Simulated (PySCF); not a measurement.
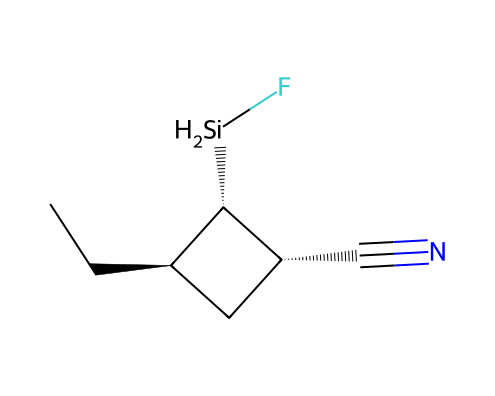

The computed structure is the end point of a GFN2-xTB optimisation. No frequency run is at hand to confirm it as a minimum. Properties computed with PBE0/pcSseg-1, gas phase (PySCF 2.14.0).

Predict the main results.

The species is C₇H₁₂FNSi (`CC[C@@H]1C[C@@H](C#N)[C@H]1[SiH2]F`).
- dipole moment: 3.78 D
- HOMO energy (Kohn–Sham orbital): −8.50 eV
- LUMO energy (Kohn–Sham orbital): 0.06 eV
- HOMO–LUMO gap: 8.55 eV

The geometry is semi-empirical. Around Si such bond lengths and angles can be off by a tenth of an ångström or more and by several degrees, and values that hang on the shape move with them.

Run time: the PBE0/pcSseg-1 NMR shielding run behind this (22 atoms in its input) needed 56 s of wall time on one thread of Arm Neoverse V2, with a peak memory of 1.1 GiB. The host was shared with other jobs.
